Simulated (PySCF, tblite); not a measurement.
# C3H3N: diradical character

Wanted: diradical character for C3H3N (`C[C]C#N`).

Programs: tblite 0.8.0 and PySCF 2.14.0, with routines of our own; each step states its level. All values are computed. Atoms count from 0.

### Step 1. The system as given

7 atoms, charge 0, high-spin multiplicity 3; geometry from: distance geometry.

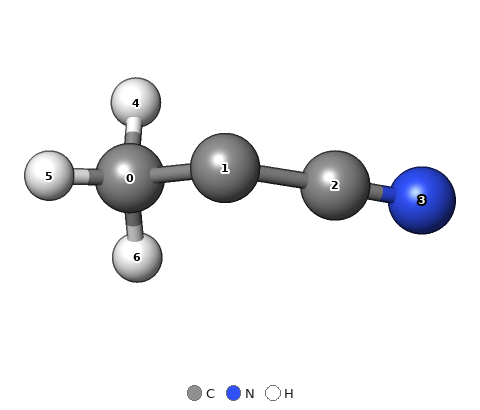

The starting geometry (carbon grey, nitrogen blue, hydrogen white).

### Step 2. Optimising the geometry with GFN2-xTB, multiplicity 3

What the job is given:

```
{"job": {"kind": "relax", "method": "GFN2-xTB"}, "charge": 0, "multiplicity": 3}
C     -0.892700     0.058200     0.123700
C      0.363300     0.898400     0.094400
C      1.572500     0.075000     0.152400
N      2.522000    -0.589700     0.210300
H     -0.935300    -0.462700    -0.857000
H     -1.763300     0.705300     0.211000
H     -0.866500    -0.684500     0.964800
```

Run with:

```bash
$ OMP_NUM_THREADS=1 python exch_run.py task.json out
```

This one command runs all jobs of the session in turn.

Log:

```text
step      E/eV     max force
  0    -289.72802    7.386
  1    -289.93946    7.072
  2    -290.40982    2.772
  3    -290.46648    2.635
  4    -290.50743    0.593
  5    -290.52494    0.493
  6    -290.56234    0.708
  7    -290.58769    0.750
  8    -290.63676    0.808
  9    -290.68618    0.846
 10    -290.75433    1.011
 11    -290.82303    0.935
 12    -290.88279    0.584
 13    -290.90827    0.765
 14    -290.91928    0.501
 15    -290.93304    0.820
 16    -290.94682    0.294
 17    -290.96122    0.195
 18    -290.96726    0.197
 19    -290.96993    0.144
 20    -290.97084    0.103
 21    -290.97185    0.097
 22    -290.97247    0.089
 23    -290.97278    0.061
 24    -290.97291    0.039
 25    -290.97299    0.031
 26    -290.97305    0.018
```

The steps of the relaxation:

```csv
step,energy from step 0 (eV),largest force (eV/Å)
0,0.0000,7.3859
1,-0.2114,7.0719
2,-0.6818,2.7724
3,-0.7385,2.6355
4,-0.7794,0.5925
5,-0.7969,0.4930
6,-0.8343,0.7081
7,-0.8597,0.7499
8,-0.9087,0.8081
9,-0.9582,0.8456
10,-1.0263,1.0112
11,-1.0950,0.9355
12,-1.1548,0.5839
13,-1.1803,0.7646
14,-1.1913,0.5010
15,-1.2050,0.8203
16,-1.2188,0.2941
17,-1.2332,0.1952
18,-1.2392,0.1967
19,-1.2419,0.1436
20,-1.2428,0.1031
21,-1.2438,0.0966
22,-1.2444,0.0894
23,-1.2448,0.0612
24,-1.2449,0.0388
25,-1.2450,0.0308
26,-1.2450,0.0184
```

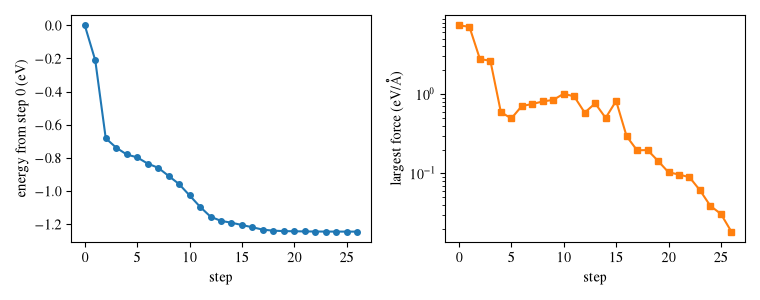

Energy and largest force along the relaxation.

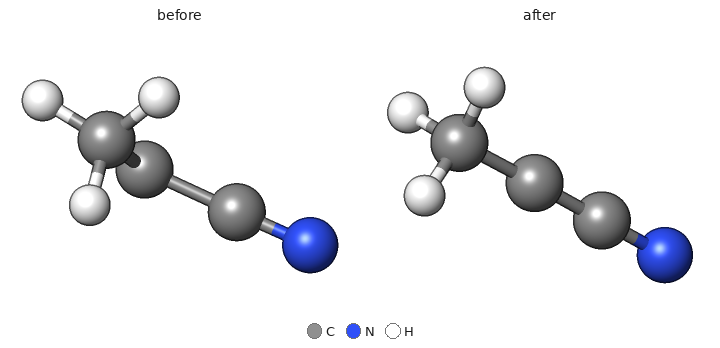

The geometry before (left) and after (right).

Distances of close pairs at the start and the end, largest changes first:

| bond | before (Å) | after (Å) | change (Å) |
| --- | --- | --- | --- |
| C1–C2 | 1.464 | 1.275 | -0.189 |
| C0–C1 | 1.511 | 1.425 | -0.086 |
| C2–N3 | 1.160 | 1.197 | +0.036 |
| C0–H6 | 1.122 | 1.095 | -0.028 |
| C0–H4 | 1.111 | 1.095 | -0.016 |
| C0–H5 | 1.088 | 1.095 | +0.007 |

The final coordinates are the input of the step that follows.

### Step 3. Relaxing the molecule at PBE0-D3(BJ)/def2-SVP, multiplicity 3

What the job is given:

```
{"job": {"kind": "geom", "xc": "PBE0", "basis": "def2-SVP", "d3": "d3bj", "grid": 1, "mult": 3}, "charge": 0, "multiplicity": 3}
C     -0.979393    -0.014614     0.101103
C      0.445076     0.016844     0.140595
C      1.720009     0.029666     0.155688
N      2.916604     0.049609     0.175093
H     -1.329228    -0.443563    -0.843629
H     -1.392595     0.994827     0.195388
H     -1.373806    -0.622960     0.921207
```

Log:

```text
step   0  E = -170.41852943  max force = 0.028241
step   1  E = -170.41995791  max force = 0.002182
step   2  E = -170.41996309  max force = 0.000575
step   3  E = -170.41996333  max force = 0.000205
optimisation converged
```

Wall time 12 s (1 thread of Arm Neoverse N1, shared host); peak memory 0.28 GiB.

Along the way:

```csv
step,energy from step 0 (eV),largest force component (eV/Å)
0,0.0000,1.4522
1,-0.0389,0.1122
2,-0.0390,0.0296
3,-0.0390,0.0105
```

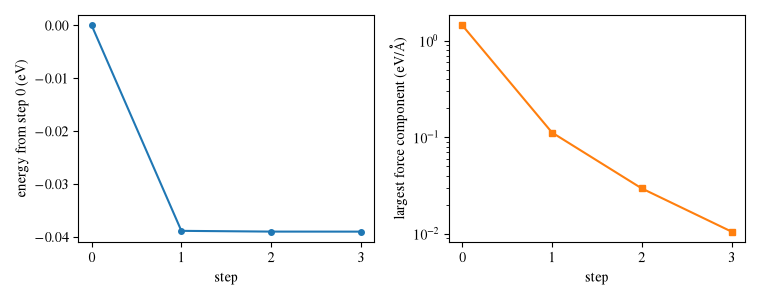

Energy and largest force along the relaxation.

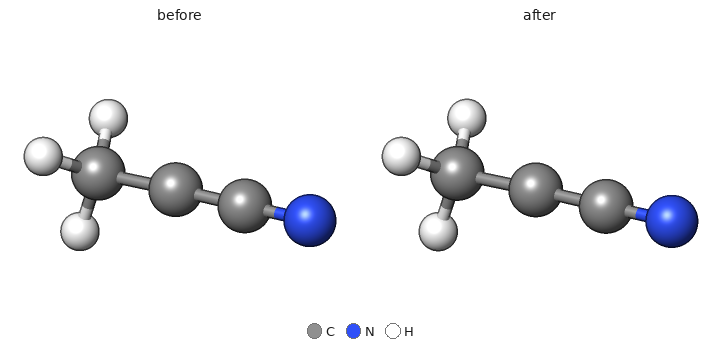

Before and after, at one scale.

Distances of close pairs at the start and the end, largest changes first:

| bond | before (Å) | after (Å) | change (Å) |
| --- | --- | --- | --- |
| C1–C2 | 1.275 | 1.297 | +0.022 |
| C0–C1 | 1.425 | 1.443 | +0.017 |
| C2–N3 | 1.197 | 1.210 | +0.013 |
| C0–H6 | 1.095 | 1.104 | +0.009 |
| C0–H5 | 1.095 | 1.104 | +0.009 |
| C0–H4 | 1.095 | 1.104 | +0.009 |

The end geometry stands in the next job.

| at the end point | value |
| --- | --- |
| point group (found at 0.08 Å tolerance) | C3v |
| dipole moment (D) | n/a |
| ⟨S²⟩ | 2.068 |

### Step 4. Geometry optimisation at PBE0-D3(BJ)/def2-SVP, multiplicity 1 (broken symmetry allowed)

What the job is given:

```
{"job": {"kind": "geom", "xc": "PBE0", "basis": "def2-SVP", "d3": "d3bj", "grid": 1, "mult": 1, "from_first": true, "bs": true}, "charge": 0, "multiplicity": 1}
C     -0.988716    -0.015494     0.101167
C      0.453199     0.018023     0.141139
C      1.749865     0.032290     0.157016
N      2.959279     0.049342     0.175724
H     -1.353106    -0.445392    -0.847965
H     -1.415761     0.997983     0.194508
H     -1.398093    -0.626943     0.923856
```

Log:

```text
step   0  E = -170.40415625  max force = 0.003177
step   1  E = -170.40417771  max force = 0.000709
step   2  E = -170.40417945  max force = 0.000319
optimisation converged
```

Wall time 9.7 s (1 thread of Arm Neoverse N1, shared host); peak memory 0.29 GiB.

Along the way:

```csv
step,energy from step 0 (eV),largest force component (eV/Å)
0,0.0000,0.1634
1,-0.0006,0.0365
2,-0.0006,0.0164
```

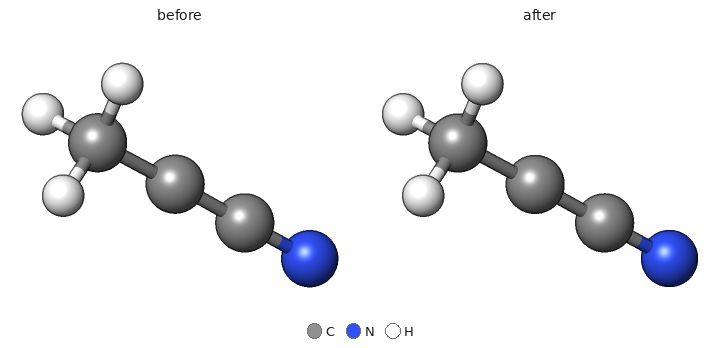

The geometry before (left) and after (right).

Close pairs (by a distance rule), those that changed most:

| bond | before (Å) | after (Å) | change (Å) |
| --- | --- | --- | --- |
| C0–C1 | 1.443 | 1.439 | -0.004 |
| C1–C2 | 1.297 | 1.294 | -0.002 |
| C2–N3 | 1.210 | 1.208 | -0.001 |
| C0–H5 | 1.104 | 1.105 | +0.001 |
| C0–H6 | 1.104 | 1.105 | +0.001 |
| C0–H4 | 1.104 | 1.104 | +0.000 |

The end geometry stands in the next job.

```csv
at the end point,value
point group (found at 0.08 Å tolerance),C3v
dipole moment (D),n/a
⟨S²⟩,1.028
```

### Step 5. Diradical character: CASSCF and SC-NEVPT2/def2-SVP (2,2), geometry of multiplicity 3

What the job is given:

```
{"job": {"kind": "cas", "basis": "def2-SVP", "active": "magnetic"}, "charge": 0, "high_spin_multiplicity": 3}
C     -0.988716    -0.015494     0.101167
C      0.453199     0.018023     0.141139
C      1.749865     0.032290     0.157016
N      2.959279     0.049342     0.175724
H     -1.353106    -0.445392    -0.847965
H     -1.415761     0.997983     0.194508
H     -1.398093    -0.626943     0.923856
```

Method: CASSCF and SC-NEVPT2/def2-SVP spin states, gas phase.

Log:

```text
start orbitals: natural orbitals of the high-spin HF determinant (converged)
active space: 2 electrons in 2 orbitals, 13 closed; orbitals optimised for multiplicities 3 1
macro   0  E = -169.5175124633  dE =  0.000e+00  |g| = 1.207e-01
macro   1  E = -169.5205472162  dE = -3.035e-03  |g| = 5.730e-02
macro   2  E = -169.5215005057  dE = -9.533e-04  |g| = 4.434e-02
macro   3  E = -169.5221882791  dE = -6.878e-04  |g| = 4.238e-02
macro   4  E = -169.5231225383  dE = -9.343e-04  |g| = 3.504e-02
macro   5  E = -169.5234399094  dE = -3.174e-04  |g| = 1.458e-02
macro   6  E = -169.5234785008  dE = -3.859e-05  |g| = 4.372e-03
macro   7  E = -169.5234810744  dE = -2.574e-06  |g| = 1.719e-03
macro   8  E = -169.5234813218  dE = -2.474e-07  |g| = 4.252e-04
macro   9  E = -169.5234813358  dE = -1.399e-08  |g| = 8.716e-05
CASSCF converged, mean energy = -169.5234813358
2S+1 = 3  root 0  E(CAS) = -169.54026178  E(NEVPT2) = -170.08914452  occupations 1.000 1.000
2S+1 = 1  root 0  E(CAS) = -169.50670089  E(NEVPT2) = -170.05366101  occupations 1.003 0.997
2S+1 = 1  root 1  E(CAS) = -169.50663806  E(NEVPT2) = -170.05363729  occupations 1.001 0.999
2S+1 = 1  root 2  E(CAS) = -169.47307695  E(NEVPT2) = -170.02395103  occupations 1.004 0.996
D(spin-spin) = 0.5013 cm-1, E/D = 0.000
D(spin-orbit) = 0.0903 cm-1, D(total) = 0.5916 cm-1, E/D = 0.000
```

It took 1.9 s on 1 thread of Arm Neoverse N1, shared host; peak memory 0.29 GiB.

From this job:

| quantity | value |
| --- | --- |
| J (CASSCF) | 3683 cm⁻¹ |
| J (NEVPT2) | 3894 cm⁻¹ |
| low less high spin (NEVPT2) | 22.3 kcal/mol |
| diradical index y0 | 1.00 |
| zero-field D | 0.592 cm⁻¹ |

Mulliken spin populations of the high-spin state:

```csv
atom,value (e)
C0,0.00
C1,1.38
C2,0.04
N3,0.52
H4,0.02
H5,0.02
H6,0.02
```

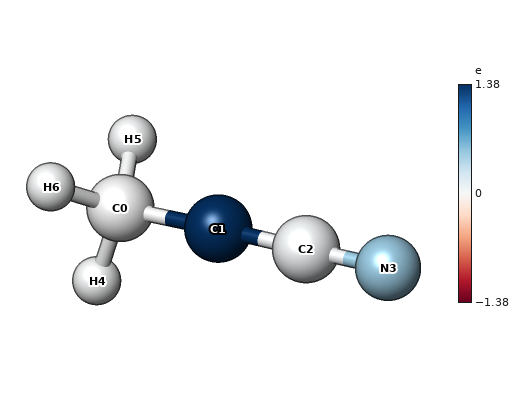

Mulliken spin populations of the high-spin state, as colours on the atoms.

The fields below are evaluated on a grid from the run's orbitals.

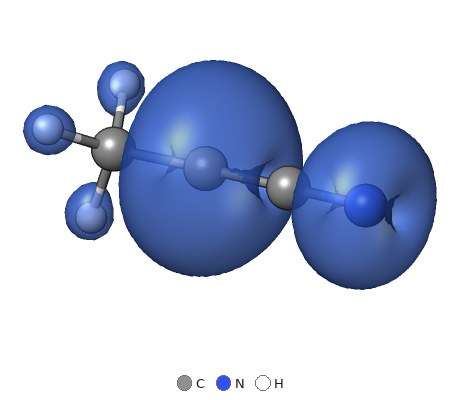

Spin density at ±0.03 e/Å³ (alpha excess blue, beta excess red).

### Step 6. Diradical character: CASSCF and SC-NEVPT2/def2-SVP (6,6), geometry of multiplicity 3

Settings changed since step 5:

```diff
@@ -1,2 +1,2 @@
-{"job": {"kind": "cas", "basis": "def2-SVP", "active": "magnetic"}, "charge": 0, "high_spin_multiplicity": 3}
+{"job": {"kind": "cas", "basis": "def2-SVP", "active": "natural", "max": 8}, "charge": 0, "high_spin_multiplicity": 3}
 C     -0.988716    -0.015494     0.101167
```

Level: CASSCF and SC-NEVPT2/def2-SVP spin states, gas phase.

Log:

```text
start orbitals: natural orbitals of the high-spin HF determinant (converged)
active space: 6 electrons in 6 orbitals, 11 closed; orbitals optimised for multiplicities 3 1
macro   0  E = -169.6236351676  dE =  0.000e+00  |g| = 5.682e-02
macro   1  E = -169.6248143142  dE = -1.179e-03  |g| = 1.561e-02
macro   2  E = -169.6249269426  dE = -1.126e-04  |g| = 4.479e-03
macro   3  E = -169.6249320568  dE = -5.114e-06  |g| = 1.333e-03
macro   4  E = -169.6249327095  dE = -6.527e-07  |g| = 3.490e-04
macro   5  E = -169.6249327362  dE = -2.667e-08  |g| = 1.370e-04
CASSCF converged, mean energy = -169.6249327362
2S+1 = 3  root 0  E(CAS) = -169.64463754  E(NEVPT2) = -170.07606592  occupations 1.927 1.927 1.004 1.004 0.069 0.069
2S+1 = 3  root 1  E(CAS) = -169.46372534  E(NEVPT2) = -169.89981830  occupations 1.584 1.582 1.211 1.209 0.207 0.206
2S+1 = 1  root 0  E(CAS) = -169.60522794  E(NEVPT2) = -170.03905480  occupations 1.931 1.931 1.011 1.010 0.059 0.059
2S+1 = 1  root 1  E(CAS) = -169.60518087  E(NEVPT2) = -170.03903164  occupations 1.931 1.931 1.011 1.009 0.059 0.059
2S+1 = 1  root 2  E(CAS) = -169.56974336  E(NEVPT2) = -170.01040968  occupations 1.930 1.930 1.020 1.018 0.051 0.051
D(spin-spin) = 0.8641 cm-1, E/D = 0.000
D(spin-orbit) = 0.1345 cm-1, D(total) = 0.9986 cm-1, E/D = 0.000
```

Run time: 1.7 s. Hardware: 1 thread of Arm Neoverse N1, shared host; peak memory 0.29 GiB.

From this job:

```csv
quantity,value
J (CASSCF),4325 cm⁻¹
J (NEVPT2),4062 cm⁻¹
low less high spin (NEVPT2),23.2 kcal/mol
diradical index y0,1.01
zero-field D,0.999 cm⁻¹
```

### Step 7. Diradical character: CASSCF and SC-NEVPT2/def2-SVP (8,8), geometry of multiplicity 3

Settings changed since step 6:

```diff
@@ -1,2 +1,2 @@
-{"job": {"kind": "cas", "basis": "def2-SVP", "active": "natural", "max": 8}, "charge": 0, "high_spin_multiplicity": 3}
+{"job": {"kind": "cas", "basis": "def2-SVP", "active": "natural", "max": 8, "thr": 0.006, "orbitals": "low"}, "charge": 0, "high_spin_multiplicity": 3}
 C     -0.988716    -0.015494     0.101167
```

With the program's defaults for keys left out, this is: CASSCF and SC-NEVPT2/def2-SVP spin states, gas phase.

Log:

```text
start orbitals: natural orbitals of the high-spin HF determinant (converged)
active space: 8 electrons in 8 orbitals, 10 closed; orbitals optimised for multiplicities 1
macro   0  E = -169.6158075430  dE =  0.000e+00  |g| = 7.307e-02
macro   1  E = -169.6203794823  dE = -4.572e-03  |g| = 2.666e-02
macro   2  E = -169.6268460638  dE = -6.467e-03  |g| = 7.862e-02
macro   3  E = -169.6293913202  dE = -2.545e-03  |g| = 6.900e-02
macro   4  E = -169.6316940673  dE = -2.303e-03  |g| = 1.802e-02
macro   5  E = -169.6320244706  dE = -3.304e-04  |g| = 7.782e-03
macro   6  E = -169.6320543671  dE = -2.990e-05  |g| = 3.939e-03
macro   7  E = -169.6320605829  dE = -6.216e-06  |g| = 9.578e-04
macro   8  E = -169.6320608186  dE = -2.358e-07  |g| = 3.876e-04
macro   9  E = -169.6320608864  dE = -6.782e-08  |g| = 9.841e-05
CASSCF converged, mean energy = -169.6320608864
2S+1 = 3  root 0  E(CAS) = -169.67338599  E(NEVPT2) = -170.06727654  occupations 1.982 1.926 1.926 1.004 1.004 0.070 0.070 0.019
2S+1 = 3  root 1  E(CAS) = -169.49029929  occupations 1.983 1.503 1.486 1.441 1.426 0.073 0.071 0.018
2S+1 = 1  root 0  E(CAS) = -169.63206092  E(NEVPT2) = -170.03087200  occupations 1.984 1.930 1.930 1.012 1.011 0.058 0.058 0.017
2S+1 = 1  root 1  E(CAS) = -169.63201328  occupations 1.984 1.931 1.930 1.012 1.011 0.058 0.058 0.017
2S+1 = 1  root 2  E(CAS) = -169.59899736  occupations 1.983 1.930 1.929 1.022 1.019 0.050 0.050 0.017
D(spin-spin) = 0.9025 cm-1, E/D = 0.000
D(spin-orbit) = 0.1204 cm-1, D(total) = 1.0229 cm-1, E/D = 0.000
```

Wall time 4.5 s (1 thread of Arm Neoverse N1, shared host); peak memory 0.29 GiB.

J and the spin gap of this run are not to be taken as properties: the orbitals were optimised for multiplicity 1 alone, so the other state lies too high.

### Step 8. Diradical character: HF/def2-SVP, geometry of multiplicity 3

What the job is given:

```
{"job": {"kind": "bs", "xc": "HF", "basis": "def2-SVP", "rks": true, "grid": 1}, "charge": 0, "high_spin_multiplicity": 3}
C     -0.988716    -0.015494     0.101167
C      0.453199     0.018023     0.141139
C      1.749865     0.032290     0.157016
N      2.959279     0.049342     0.175724
H     -1.353106    -0.445392    -0.847965
H     -1.415761     0.997983     0.194508
H     -1.398093    -0.626943     0.923856
```

Method: HF/def2-SVP high-spin, broken-symmetry and restricted single points, gas phase.

Log:

```text
high-spin state, multiplicity 3
final grid: 60736 points
cycle   1  E = -169.4234034968  dE =  6.499e-01  |g| = 4.089e-01  |ddm| = 2.149e+00
cycle   2  E = -169.4985148934  dE = -7.511e-02  |g| = 3.618e-01  |ddm| = 6.920e-01
cycle   3  E = -169.5655858455  dE = -6.707e-02  |g| = 9.341e-02  |ddm| = 3.381e-01
cycle   4  E = -169.5806894816  dE = -1.510e-02  |g| = 5.624e-02  |ddm| = 1.970e-01
cycle   5  E = -169.5875556907  dE = -6.866e-03  |g| = 3.331e-02  |ddm| = 1.203e-01
cycle   6  E = -169.5909116180  dE = -3.356e-03  |g| = 1.401e-02  |ddm| = 1.074e-01
cycle   7  E = -169.5914234308  dE = -5.118e-04  |g| = 6.310e-03  |ddm| = 3.954e-02
cycle   8  E = -169.5915351608  dE = -1.117e-04  |g| = 2.933e-03  |ddm| = 1.780e-02
cycle   9  E = -169.5915639892  dE = -2.883e-05  |g| = 8.819e-04  |ddm| = 1.129e-02
cycle  10  E = -169.5915659707  dE = -1.981e-06  |g| = 3.058e-04  |ddm| = 3.289e-03
cycle  11  E = -169.5915661233  dE = -1.526e-07  |g| = 1.055e-04  |ddm| = 9.054e-04
cycle  12  E = -169.5915661415  dE = -1.822e-08  |g| = 5.308e-05  |ddm| = 2.365e-04
cycle  13  E = -169.5915661474  dE = -5.976e-09  |g| = 1.949e-05  |ddm| = 1.711e-04
converged SCF energy = -169.5915661474

broken-symmetry state, M_S = 0, start: spins of the second site flipped
final grid: 28080 points
cycle   1  E = -169.5425934506  dE = -2.509e-02  |g| = 6.748e-02  |ddm| = 1.630e-01
cycle   2  E = -169.5493540062  dE = -6.761e-03  |g| = 4.001e-02  |ddm| = 8.882e-02
cycle   3  E = -169.5525062310  dE = -3.152e-03  |g| = 2.297e-02  |ddm| = 7.822e-02
cycle   4  E = -169.5533209344  dE = -8.147e-04  |g| = 8.384e-03  |ddm| = 4.338e-02
cycle   5  E = -169.5534422569  dE = -1.213e-04  |g| = 3.597e-03  |ddm| = 1.653e-02
cycle   6  E = -169.5534759408  dE = -3.368e-05  |g| = 2.261e-03  |ddm| = 8.096e-03
cycle   7  E = -169.5534964525  dE = -2.051e-05  |g| = 8.051e-04  |ddm| = 9.212e-03
cycle   8  E = -169.5534988441  dE = -2.392e-06  |g| = 2.100e-04  |ddm| = 3.707e-03
cycle   9  E = -169.5534989428  dE = -9.863e-08  |g| = 5.850e-05  |ddm| = 8.116e-04
cycle  10  E = -169.5534989467  dE = -3.977e-09  |g| = 2.488e-05  |ddm| = 1.245e-04
converged SCF energy = -169.5534989467

<S^2> high spin = 2.3551, broken symmetry = 1.1744
E(HS) - E(BS) = -8354.78 cm-1
J_noodleman = 8354.78 cm-1
J_unprojected = 4177.39 cm-1
J_yamaguchi = 7076.38 cm-1

restricted closed-shell singlet
final grid: 28080 points
cycle   1  E = -169.5013320668  dE = -1.529e-02  |g| = 5.913e-02  |ddm| = 2.097e-01
cycle   2  E = -169.5038376627  dE = -2.506e-03  |g| = 2.931e-02  |ddm| = 9.330e-02
cycle   3  E = -169.5044109482  dE = -5.733e-04  |g| = 2.041e-02  |ddm| = 4.719e-02
cycle   4  E = -169.5046232753  dE = -2.123e-04  |g| = 4.028e-03  |ddm| = 3.134e-02
cycle   5  E = -169.5046319855  dE = -8.710e-06  |g| = 1.223e-03  |ddm| = 6.524e-03
cycle   6  E = -169.5046327977  dE = -8.122e-07  |g| = 3.803e-04  |ddm| = 2.115e-03
cycle   7  E = -169.5046329009  dE = -1.032e-07  |g| = 1.930e-04  |ddm| = 6.352e-04
cycle   8  E = -169.5046329578  dE = -5.686e-08  |g| = 9.264e-05  |ddm| = 5.692e-04
cycle   9  E = -169.5046329761  dE = -1.827e-08  |g| = 3.347e-05  |ddm| = 4.067e-04
cycle  10  E = -169.5046329783  dE = -2.212e-09  |g| = 1.876e-05  |ddm| = 1.304e-04
converged SCF energy = -169.5046329783
```

Wall time 1 s (1 thread of Arm Neoverse N1, shared host); peak memory 0.29 GiB.

The high-spin determinant is itself spin-contaminated (⟨S²⟩ 2.36 against 2.00), which the projection doesn't allow for.

Key values:

```csv
quantity,value
J (Yamaguchi),7076 cm⁻¹
"low less high spin, projected",47.6 kcal/mol
closed shell less high spin (no spin gap: the broken-symmetry state lies far lower),54.6 kcal/mol
```

(Continued in part 2 of 4.)
